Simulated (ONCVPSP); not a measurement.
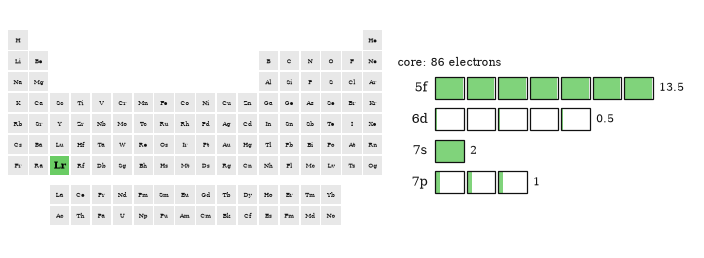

Left, the place of lawrencium in the periodic table; right, the valence shells of the reference configuration: a box for each of the 2l + 1 orbitals, shaded by the share of the shell that is filled, with the electron count at the right.

# Pseudopotential generation for Lr

System: lawrencium (Lr, Z = 103), core [Rn], reference valence 5f13.5 6d0.5 7s2 7p1, valence charge 17.
Method: ONCV potential, PBE, fully relativistic, made with ONCVPSP 4.0.1.

Input:
```
# ATOM AND REFERENCE CONFIGURATION
# atsym  z   nc   nv     iexc    psfile
  Lr 103.00   15    4        4      upf
#
#   n    l    f
    1    0    2.00
    2    0    2.00
    2    1    6.00
    3    0    2.00
    3    1    6.00
    3    2   10.00
    4    0    2.00
    4    1    6.00
    4    2   10.00
    4    3   14.00
    5    0    2.00
    5    1    6.00
    5    2   10.00
    6    0    2.00
    6    1    6.00
    5    3   13.50
    6    2    0.50
    7    0    2.00
    7    1    1.00
#
# PSEUDOPOTENTIAL AND OPTIMIZATION
# lmax
    3
#
#   l,   rc,      ep,       ncon, nbas, qcut
    0    2.75    0.00    4    7    2.40
    1    4.00    0.00    4    7    2.30
    2    2.65    0.00    4    8    5.50
    3    0.90    0.00    4    7   13.20
#
# LOCAL POTENTIAL
# lloc, lpopt,  rc(5),   dvloc0
    4    2    0.70    4.00
#
# VANDERBILT-KLEINMAN-BYLANDER PROJECTORs
# l, nproj, debl
    0    3    3.40
    1    2    1.30
    2    1    2.20
    3    2    1.10
#
# MODEL CORE CHARGE
# icmod, fcfact, rcfact
    3    4.50    1.55
#
# LOG DERIVATIVE ANALYSIS
# epsh1, epsh2, depsh
   -2.00    5.00    0.02
#
# OUTPUT GRID
# rlmax, drl
    6.00    0.01
#
# TEST CONFIGURATIONS
# ncnf
    4
# nvcnf
#   n    l    f
    4
    5    3   14.00
    6    2    0.00
    7    0    2.00
    7    1    1.00
#
    4
    5    3   14.00
    6    2    0.00
    7    0    2.00
    7    1    0.00
#
    4
    5    3   14.00
    6    2    0.00
    7    0    1.00
    7    1    0.00
#
    4
    5    3   13.00
    6    2    1.00
    7    0    2.00
    7    1    0.00
#
```

Run as:
```bash
oncvpspr.x < Lr.dat > Lr.out
```

The program's output (extracts):
```
ONCVPSP  (Optimized Norm-Conservinng Vanderbilt PSeudopotential)
relativistic version 4.0.1

#   n    l    f        energy (Ha)
    1    0    2.00    -5.6540034D+03
    2    0    2.00    -1.1046215D+03
    2    1    6.00    -8.1629688D+02    -1.0678925D+03
    3    0    2.00    -2.8852363D+02
    3    1    6.00    -2.1235524D+02    -2.7203353D+02
    3    2   10.00    -1.7671431D+02    -1.8786469D+02
    4    0    2.00    -7.8266342D+01
    4    1    6.00    -5.4222975D+01    -7.0638642D+01
    4    2   10.00    -3.9777443D+01    -4.2628506D+01
    4    3   14.00    -2.3695565D+01    -2.4501378D+01
    5    0    2.00    -1.8461004D+01
    5    1    6.00    -1.0912535D+01    -1.5273946D+01
    5    2   10.00    -5.7232551D+00    -6.3604439D+00
    6    0    2.00    -2.7657307D+00
    6    1    6.00    -1.0943397D+00    -1.7913769D+00
    5    3   13.50    -5.6362802D-01    -6.6318936D-01
    6    2    0.50    -1.1680872D-01    -1.4987668D-01
    7    0    2.00    -2.5291680D-01
    7    1    1.00    -6.2896228D-02    -1.0588223D-01

Reference configufation results
  iterations    35
  all-electron total energy (Ha)   -3.77852549D+04

Begin loop to  construct optimized pseudo wave functions
and semi-local pseudopoentials for all angular momenta

   Wellstate for l =  0  n = 10 kap= -1
     eigenvalue =   3.1471
     asymptotic potential =   3.6471
     half-point radius =  4.8017

   Wellstate for l =  0  n = 12 kap= -1
     eigenvalue =   6.5471
     asymptotic potential =   7.0471
     half-point radius =  4.8607

Calculating optimized projector #   1

 for l=   0

    Fraction of norm inside rc  0.356614
    Optimizing pswf for qcut=   2.40 a_B^-1,  ecut=   2.88 Ha
    Residual kinetic energy error=  1.29D-03 Ha
 ERROR pspot:  first pseudo wave function has node,          program will stop
 ERROR pspot: try changing psp parameters for this l
```

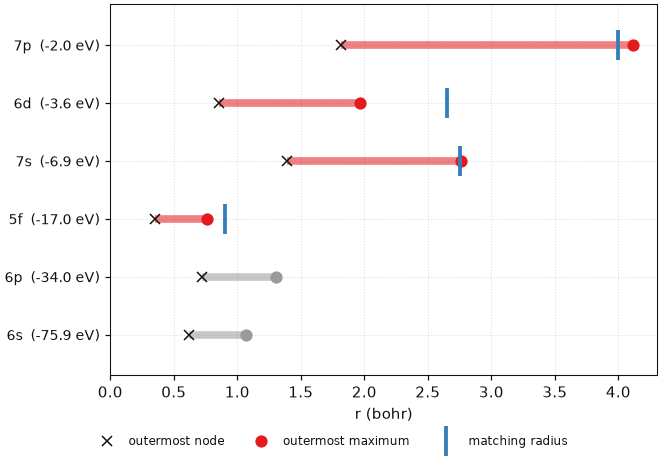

Outer shells of the all-electron reference atom: each bar runs from the outermost node (or the nucleus) to the outermost maximum of u(r); the tick is the radius chosen for the pseudo-wave. Shells without a tick have no pseudo-wave of their own. Levels, nodes and maxima are from ld1.x, scalar-relativistic.

- Radii against the shells: 5f: 0.90 bohr, outside the maximum; 7s: 2.75 bohr, between node and maximum; 6d: 2.65 bohr, outside the maximum; 7p: 4.00 bohr, between node and maximum.

What the run reported:

| quantity | value |
| --- | --- |
| outcome | ended with an error |
| hardware | 1 CPU thread, shared host |
| wall time | 0.8 s |

What went wrong:

The generator stopped with the message “ERROR pspot: first pseudo wave function has node, program will stop”. In words: the optimised pseudo-wave of the first projector has a node, so the radial equation cannot be inverted for a potential. It was at work on the s channel when it stopped.
